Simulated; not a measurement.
# 1T-PbCl2 bilayer (AA) in a perpendicular field, part 3 of 3

Wanted: the out-of-plane response of the 1T-PbCl2 bilayer (AA). A positive field points along +c.

Plane-wave DFT, PBE-D3(BJ), built-in PAW.

So far. Step 6 (Atoms held, field 0.2 V/Å): The dipole is 0.143 e·Å, and the gap 2.703 eV.

## Step 7: Atoms held, field 0.3 V/Å

File input.yaml:

```yaml
crystal:
  lattice:
    - [4.3410884479, 0.0, 0.0]
    - [-2.1705442239, 3.7594928759, 0.0]
    - [0.0, 0.0, 26.7539950025]
  atoms:
    - { symbol: Cl, position: [0.6666666667, 0.3333333333, 0.3363983584] }
    - { symbol: Pb, position: [0.0, 0.0, 0.3928285162] }
    - { symbol: Cl, position: [0.3333333333, 0.6666666667, 0.4488653872] }
    - { symbol: Cl, position: [0.6666666667, 0.3333333333, 0.5511346128] }
    - { symbol: Pb, position: [0.0, 0.0, 0.6071714838] }
    - { symbol: Cl, position: [0.3333333333, 0.6666666667, 0.6636016416] }
kpoints:
  mp_grid: { grid: [18, 18, 1] }
  band_path:
    path: [[0, 0, 0], [0.5, 0, 0], [0.33333333, 0.33333333, 0], [0, 0, 0]]
    npoints: 16
hamiltonian:
  xc: pbe
  dispersion: d3bj
scf:
  occupations: { method: fermi_dirac, width: 0.02585 }
  convergence: { dr2_threshold: 1.0e-10 }
efield:
  axis: 3
  dipole_correction: true
  ramp_position: 0.9495
  ramp_width: 0.1011
  amplitude: 0.3
output:
  write_potential: true
  write_density: true
  volumetric_format: npy
```

Started as:

```bash
> dft run input.yaml --threads 2 --pin off --max-ram 3072MiB --backend cpu --events-out ev --progress --plain --runs-dir out
```

Numbers of over 12 decimals in the logs are rounded to 6 here.

Log:

```text
[...]
Crystal: 6 atoms, lattice volume = 436.633 Å³
Basis set: ecut = 420 eV, 8603 PW (Γ)
Bands: 34, of which v1, the nominal top of the filled ones, is band 28 counted from 1 (27 counted from 0)
Symmetry: 6 space group operations
k-points: 37 of 324 (time reversal used)
[...]
k-point 0: bands = [... 24 lower, -3.9010, -3.9010, -3.5542, -3.1373, -0.1365, 0.4321, 1.6317, 1.6317, ... 2 higher]
  k-point 1: bands = [... 24 lower, -3.9194, -3.8877, -3.5390, -3.1171, -0.0653, 0.5015, 1.5837, 1.6592, ... 2 higher]
  k-point 2: bands = [... 24 lower, -3.8625, -3.8189, -3.5075, -3.0614, 0.1249, 0.6876, 1.4764, 1.7365, ... 2 higher]
  k-point 36: bands = [... 24 lower, -3.7812, -3.7061, -3.2542, -2.6708, 1.8640, 1.8765, 2.0765, 2.4439, ... 2 higher]
[key lines of the parts left out:]
SCF converged after 12 iterations
Free energy (F): -28138.754548 eV
Fermi energy:    -1.376809 eV
Dipole field:    D = 0.088975 V/Å  (p = 0.214695 e·Å, saw-weighted, corrected)
```

Wall time 97 s (2 threads of Arm Neoverse N1, shared host); peak memory 0.92 GiB; 3.2 min of CPU time.

The dipole is 0.215 e·Å, and the gap 2.534 eV.

## Step 8: Response, atoms held

This step: plane-wave DFT, PBE-D3(BJ), built-in PAW; response to a field along the normal, atoms held.

The dipoles give the slope, and the difference of two potentials shows where the field is screened.

This step gave:

```
equivalent conductor thickness p/(ε₀AE) : 7.932 Å
distance between the outer atoms        : 8.754 Å
```

The dipole of the cell by applied field:

```
applied field (V/Å)  dipole of the cell (e·Å)
             -0.100                   -0.0715
              0.000                   -3.3e-6
              0.100                    0.0715
              0.200                     0.143
              0.300                     0.215
```

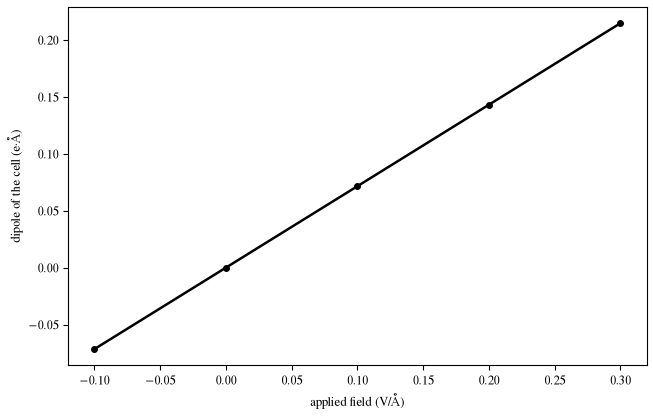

Dipole of the cell, plotted against applied field.

Local field over the applied field, running mean. From the potentials at -0.1 and 0.1 V/Å; running mean over 2.8 Å. The local field over applied field by z:

```
z (Å)  local field over applied field
    5                           0.998
    6                           0.983
    7                           0.875
    8                           0.623
    9                           0.344
   10                           0.182
   11                           0.183
   12                           0.324
   13                           0.458
   14                           0.438
   15                           0.280
   16                           0.169
   17                           0.206
   18                           0.406
   19                           0.693
   20                           0.917
   21                           0.990
   22                           0.999
```

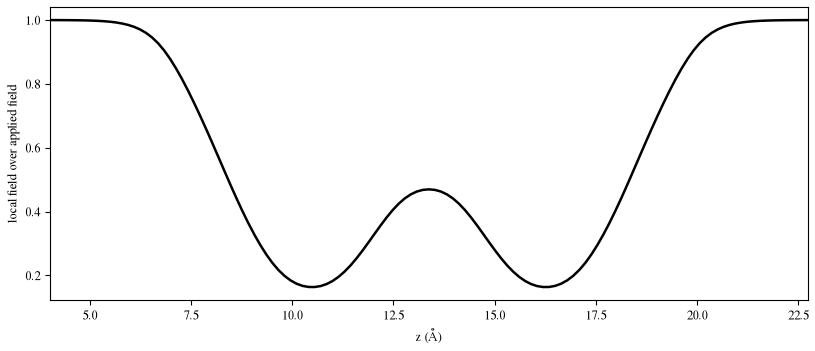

Local field over applied field, plotted against z.

The induced electron density oscillates, so the rows of the table below give means over windows of 2.68 Å about each position, cut where the curve ends. Its maxima inside the range that stand out by 2 % of the span (Å: e/Å³ per V/Å): 8.2: 0.00307, 10.9: 2.9e-4, 14.0: 0.00236, 16.6: 3.3e-4. Its minima: 10.1: -3.3e-4, 12.8: -0.00236, 15.9: -2.9e-4, 18.6: -0.00307.

Electrons, planar mean, per unit field. The induced electron density by z; means over each step:

```
z (Å)  induced electron density (e/Å³ per V/Å)
 5.35                                   4.5e-5
 8.03                                  0.00165
10.71                                  -1.8e-4
13.39                                   1.5e-5
16.07                                   1.5e-4
18.75                                 -0.00164
21.43                                  -4.3e-5
```

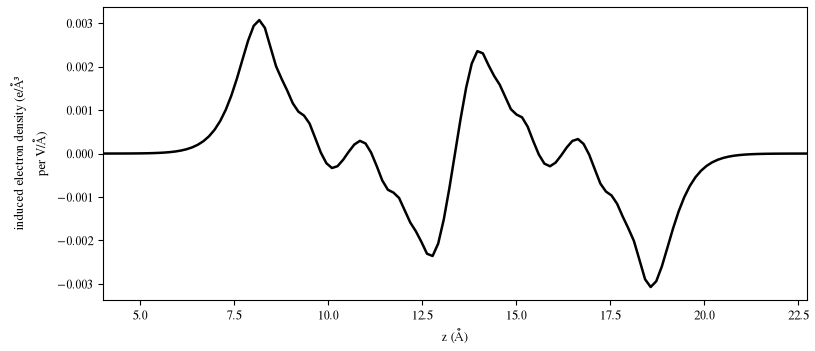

Induced electron density, plotted against z.

The smaller of the gaps on the path and on the k-mesh, counted as 0 under 0.03 eV. Table of gap by applied field:

```
applied field (V/Å)  gap (eV)
             -0.100      2.85
              0.000      2.93
              0.100      2.85
              0.200      2.70
              0.300      2.53
```

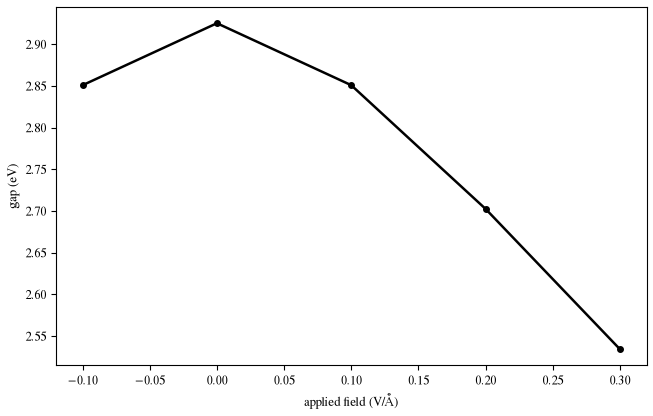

Gap against applied field.

By hand: between -0.1 and 0.1 V/Å the dipole changes by 0.1431 e·Å, a slope of 0.7154 e·Å²/V. A perfect conductor of thickness t has p = ε₀AEt, so t = 180.95 × 0.7154 / 16.320 = 7.93 Å (e/ε₀ = 180.95 V·Å, A in Å²).

The induced dipole is that of a conductor 7.93 Å thick.

## Step 9: Results

```yaml
gap_without_field: 2.93 eV
ionisation_energy_upper_face: 7.24 eV
electron_affinity_upper_face: 4.31 eV
equivalent_conductor_thickness_atoms_held: 7.93 Å
```

**Reading.** The induced dipole equals that of a perfect conductor 7.93 Å thick, while the outer atoms lie 8.75 Å apart; an out-of-plane ε follows only once a thickness t is chosen, by 1 − 1/ε = 7.93 Å / t. The gap goes from 2.93 eV to 2.53 eV at 0.3 V/Å. In a field the lowest empty level of a wide-gap layer can be a state in the vacuum, whose place depends on the cell. With the field reversed the gap is 2.85 eV at -0.1 V/Å. Semilocal functionals give gaps that are too small, and excitons are not included. Spin-orbit coupling is left out, which matters for the bands of elements this heavy.

[Logs are printed without paths, hosts, clocks, repeated set-up lines and the standing remarks that a program may print on its own settings, such as how far it seeks lower states.]

[Hosts, paths, dates, database ids (printed as entryN), source tags and the programs' standing remarks are cut or masked in the printed files.]

[Maps of the electrostatic potential energy from the program leave out the sawtooth potential of an applied field or a dipole correction, so their vacuum need not be flat; planar profiles and work functions include it.]
